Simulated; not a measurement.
# Filling a parabolic well with ω = 2.44 hartree*, with a point charge of +2 at the centre, 13 to 18 electrons, part 2 of 2

a radial solver, non-relativistic spin-polarised Kohn-Sham, LDA (Slater exchange, Perdew-Wang correlation), spherically averaged shells. Earlier steps stand in the parts before.

**6. Electron number 17**

Trying: add 1d down. Settings of this run:

```ini
kind = parabolic
xc = PW
omega = 2.44  # hartree
z = 2  # e
electrons = 17
background = 0  # e
configuration = 1s2 1p6 1d(up 5, down 2) 2s2
```

Results of the run (chosen fields of its result record, rounded):

```text
{
  "status": "converged",
  "energy_total [hartree]": 186.185463,
  "energy_kinetic [hartree]": 47.84088,
  "energy_external [hartree]": 40.58194,
  "energy_hartree [hartree]": 110.5386,
  "energy_xc [hartree]": -12.77591,
  "energy_background [hartree]": 0.0,
  "orbitals [level, occupation, hartree, mean radius in bohr]": [
    ["1s up", 1, 14.2303, 0.698761],
    ["1p up", 3, 16.5884, 1.12023],
    ["1d up", 5, 18.3912, 1.33723],
    ["2s up", 1, 17.7138, 1.1722],
    ["1s down", 1, 14.2778, 0.691947],
    ["1p down", 3, 16.6739, 1.11802],
    ["1d down", 2, 18.4821, 1.33861],
    ["2s down", 1, 17.7825, 1.17708]
  ],
  "r2_mean [bohr^2]": 1.546367,
  "mag [bohr magneton]": 3,
  "err": 6.2e-10
}
```

Trying: add 1f up. Changed: configuration = 1s2 1p6 1d(up 5, down 1) 2s2 1f(up 1, down 0).

Result:

```text
{
  "status": "converged",
  "energy_total [hartree]": 187.897286,
  "energy_kinetic [hartree]": 49.13236,
  "energy_external [hartree]": 41.68901,
  "energy_hartree [hartree]": 109.9005,
  "energy_xc [hartree]": -12.82457,
  "energy_background [hartree]": 0.0,
  "orbitals [level, occupation, hartree, mean radius in bohr]": [
    ["1s up", 1, 14.1645, 0.698384],
    ["1p up", 3, 16.5271, 1.11816],
    ["1d up", 5, 18.3366, 1.33485],
    ["2s up", 1, 17.6606, 1.1702],
    ["1f up", 1, 20.1732, 1.49731],
    ["1s down", 1, 14.2365, 0.68705],
    ["1p down", 3, 16.6654, 1.11292],
    ["1d down", 1, 18.4891, 1.33558],
    ["2s down", 1, 17.7782, 1.17705]
  ],
  "r2_mean [bohr^2]": 1.566024,
  "mag [bohr magneton]": 5,
  "err": 8e-10
}
```

Trying: add 2p up. Changed: configuration = 1s2 1p6 1d(up 5, down 1) 2s2 2p(up 1, down 0).

Result:

```text
{
  "status": "converged",
  "energy_total [hartree]": 187.970062,
  "energy_kinetic [hartree]": 49.09233,
  "energy_external [hartree]": 41.34796,
  "energy_hartree [hartree]": 110.3313,
  "energy_xc [hartree]": -12.80149,
  "energy_background [hartree]": 0.0,
  "orbitals [level, occupation, hartree, mean radius in bohr]": [
    ["1s up", 1, 14.2392, 0.707844],
    ["1p up", 3, 16.5495, 1.12348],
    ["1d up", 5, 18.3431, 1.33801],
    ["2s up", 1, 17.6968, 1.17032],
    ["2p up", 1, 20.2551, 1.34767],
    ["1s down", 1, 14.3442, 0.700797],
    ["1p down", 3, 16.6903, 1.12196],
    ["1d down", 1, 18.4876, 1.33929],
    ["2s down", 1, 17.8162, 1.17377]
  ],
  "r2_mean [bohr^2]": 1.566245,
  "mag [bohr magneton]": 5,
  "err": 1.4e-09
}
```

Trying: move 1d up to 1d down. Changed: configuration = 1s2 1p6 1d(up 4, down 3) 2s2.

Result:

```text
{
  "status": "converged",
  "energy_total [hartree]": 186.24589,
  "energy_kinetic [hartree]": 47.82908,
  "energy_external [hartree]": 40.60388,
  "energy_hartree [hartree]": 110.5266,
  "energy_xc [hartree]": -12.71371,
  "energy_background [hartree]": 0.0,
  "orbitals [level, occupation, hartree, mean radius in bohr]": [
    ["1s up", 1, 14.2442, 0.696624],
    ["1p up", 3, 16.614, 1.11957],
    ["1d up", 4, 18.4184, 1.33766],
    ["2s up", 1, 17.734, 1.1737],
    ["1s down", 1, 14.26, 0.694368],
    ["1p down", 3, 16.6424, 1.11885],
    ["1d down", 3, 18.4485, 1.33812],
    ["2s down", 1, 17.7567, 1.17532]
  ],
  "r2_mean [bohr^2]": 1.54674,
  "mag [bohr magneton]": 1,
  "err": 4.3e-10
}
```

| candidate | configuration | above the lowest (hartree*) |
| --- | --- | --- |
| add 1d down | 1s2 1p6 1d(up 5, down 2) 2s2 | lowest |
| add 1f up | 1s2 1p6 1d(up 5, down 1) 2s2 1f(up 1, down 0) | 1.71 |
| add 2p up | 1s2 1p6 1d(up 5, down 1) 2s2 2p(up 1, down 0) | 1.78 |
| move 1d up to 1d down | 1s2 1p6 1d(up 4, down 3) 2s2 | 0.0604 |

Lowest: 1s2 1p6 1d(up 5, down 2) 2s2.

**7. N = 18**

Trying: add 1d down. Settings of this run:

```ini
kind = parabolic
xc = PW
omega = 2.44  # hartree
z = 2  # e
electrons = 18
background = 0  # e
configuration = 1s2 1p6 1d(up 5, down 3) 2s2
```

Results of the run (chosen fields of its result record, rounded):

```text
{
  "status": "converged",
  "energy_total [hartree]": 204.967309,
  "energy_kinetic [hartree]": 50.25763,
  "energy_external [hartree]": 46.33875,
  "energy_hartree [hartree]": 121.905,
  "energy_xc [hartree]": -13.53405,
  "energy_background [hartree]": 0.0,
  "orbitals [level, occupation, hartree, mean radius in bohr]": [
    ["1s up", 1, 14.9164, 0.701205],
    ["1p up", 3, 17.251, 1.12963],
    ["1d up", 5, 19.0237, 1.34855],
    ["2s up", 1, 18.3437, 1.18218],
    ["1s down", 1, 14.9466, 0.696809],
    ["1p down", 3, 17.3052, 1.12829],
    ["1d down", 3, 19.0811, 1.3495],
    ["2s down", 1, 18.387, 1.18537]
  ],
  "r2_mean [bohr^2]": 1.592652,
  "mag [bohr magneton]": 2,
  "err": 7.8e-10
}
```

Trying: add 1f up. Changed: configuration = 1s2 1p6 1d(up 5, down 2) 2s2 1f(up 1, down 0).

Result:

```text
{
  "status": "converged",
  "energy_total [hartree]": 206.684286,
  "energy_kinetic [hartree]": 51.5364,
  "energy_external [hartree]": 47.44278,
  "energy_hartree [hartree]": 121.2537,
  "energy_xc [hartree]": -13.54858,
  "energy_background [hartree]": 0.0,
  "orbitals [level, occupation, hartree, mean radius in bohr]": [
    ["1s up", 1, 14.8521, 0.700861],
    ["1p up", 3, 17.1909, 1.12759],
    ["1d up", 5, 18.9701, 1.3462],
    ["2s up", 1, 18.2914, 1.18018],
    ["1f up", 1, 20.776, 1.5091],
    ["1s down", 1, 14.9053, 0.692149],
    ["1p down", 3, 17.2943, 1.12339],
    ["1d down", 2, 19.0846, 1.34654],
    ["2s down", 1, 18.3801, 1.18525]
  ],
  "r2_mean [bohr^2]": 1.611201,
  "mag [bohr magneton]": 4,
  "err": 8.8e-10
}
```

Trying: add 2p up. Changed: configuration = 1s2 1p6 1d(up 5, down 2) 2s2 2p(up 1, down 0).

Result:

```text
{
  "status": "converged",
  "energy_total [hartree]": 206.755553,
  "energy_kinetic [hartree]": 51.49988,
  "energy_external [hartree]": 47.10553,
  "energy_hartree [hartree]": 121.6759,
  "energy_xc [hartree]": -13.52578,
  "energy_background [hartree]": 0.0,
  "orbitals [level, occupation, hartree, mean radius in bohr]": [
    ["1s up", 1, 14.9261, 0.710453],
    ["1p up", 3, 17.2127, 1.13295],
    ["1d up", 5, 18.9763, 1.34933],
    ["2s up", 1, 18.3271, 1.18021],
    ["2p up", 1, 20.8564, 1.35517],
    ["1s down", 1, 15.012, 0.706191],
    ["1p down", 3, 17.3187, 1.13253],
    ["1d down", 2, 19.0831, 1.35024],
    ["2s down", 1, 18.4179, 1.18175]
  ],
  "r2_mean [bohr^2]": 1.611418,
  "mag [bohr magneton]": 4,
  "err": 9.7e-10
}
```

Trying: move 1d up to 1d down. Changed: configuration = 1s2 1p6 1d(up 4, down 4) 2s2.

Result:

```text
{
  "status": "converged",
  "energy_total [hartree]": 204.995955,
  "energy_kinetic [hartree]": 50.2522,
  "energy_external [hartree]": 46.34912,
  "energy_hartree [hartree]": 121.8992,
  "energy_xc [hartree]": -13.50457,
  "energy_background [hartree]": 0.0,
  "orbitals [level, occupation, hartree, mean radius in bohr]": [
    ["1s up", 1, 14.9306, 0.699071],
    ["1p up", 3, 17.2768, 1.12899],
    ["1d up", 4, 19.051, 1.34901],
    ["2s up", 1, 18.3641, 1.18371],
    ["1s down", 1, 14.9306, 0.699071],
    ["1p down", 3, 17.2768, 1.12899],
    ["1d down", 4, 19.051, 1.34901],
    ["2s down", 1, 18.3641, 1.18371]
  ],
  "r2_mean [bohr^2]": 1.59282,
  "mag [bohr magneton]": 0,
  "err": 3.1e-11
}
```

| candidate | configuration | above the lowest (hartree*) |
| --- | --- | --- |
| add 1d down | 1s2 1p6 1d(up 5, down 3) 2s2 | lowest |
| add 1f up | 1s2 1p6 1d(up 5, down 2) 2s2 1f(up 1, down 0) | 1.72 |
| add 2p up | 1s2 1p6 1d(up 5, down 2) 2s2 2p(up 1, down 0) | 1.79 |
| move 1d up to 1d down | 1s2 1p6 1d(up 4, down 4) 2s2 | 0.0286 |

Lowest: 1s2 1p6 1d(up 5, down 3) 2s2.

From the same record, its empty bound levels (hartree) and its density (bohr, e/bohr³):

```text
empty: [["1f up", 20.823], ["2p up", 20.884], ["1g up", 22.695], ["1f down", 20.878], ["2p down", 20.922], ["1g down", 22.744]]
r: [0.05048, 0.1773, 0.3042, 0.431, 0.5579, 0.6847, 0.8116, 0.9384, 1.065, 1.192, 1.319, 1.446, 1.573, 1.699, 1.826, 1.953, 2.08, 2.207, 2.334, 2.461]
n: [7.953, 4.791, 2.952, 1.947, 1.454, 1.253, 1.187, 1.147, 1.072, 0.9389, 0.7605, 0.5652, 0.3838, 0.2385, 0.1344, 0.06892, 0.0321, 0.01361, 0.005249, 0.001844]
```

**8. Collected**

| N | configuration | unpaired | chemical potential (hartree*) | addition energy (hartree*) | rms radius (bohr*) |
| --- | --- | --- | --- | --- | --- |
| 13 | 1s2 1p6 1d(up 3, down 0) 2s2 | 3 | 15.53 | 0.634 | 1.16 |
| 14 | 1s2 1p6 1d(up 4, down 0) 2s2 | 4 | 16.16 | 0.630 | 1.18 |
| 15 | 1s2 1p6 1d(up 5, down 0) 2s2 | 5 | 16.79 | 0.788 | 1.20 |
| 16 | 1s2 1p6 1d(up 5, down 1) 2s2 | 4 | 17.58 | 0.602 | 1.22 |
| 17 | 1s2 1p6 1d(up 5, down 2) 2s2 | 3 | 18.18 | 0.600 | 1.24 |
| 18 | 1s2 1p6 1d(up 5, down 3) 2s2 | 2 | 18.78 | - | 1.26 |

Chemical potential E(N) - E(N-1); addition energy E(N+1) + E(N-1) - 2E(N).

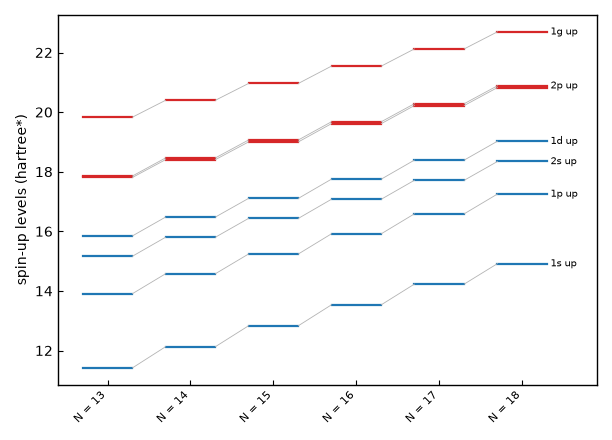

Spin-up levels of the kept configurations; wholly or partly filled blue, empty red.

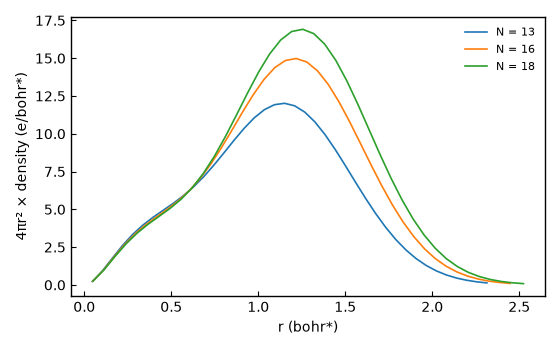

Radial distributions of the electrons.

**9. Summary of results**

The summary covers parts 1 to 2.

| quantity | value |
| --- | --- |
| closed shells at N | none in this range |
| largest addition energy | 0.788 hartree* at N = 15 (of N = 13 to 17) |
| most unpaired electrons | 5 at N = 15 |
| configuration at N = 18 | 1s2 1p6 1d(up 5, down 3) 2s2 |

No closed-shell configuration falls in this range; the second difference peaks at N = 15, where a shell is half full. Among the lowest states kept at each count, up to 5 electrons are unpaired (N = 15), since exchange favours parallel spins. Spherical averaging forbids deformation, and the greedy search can miss a lower configuration.
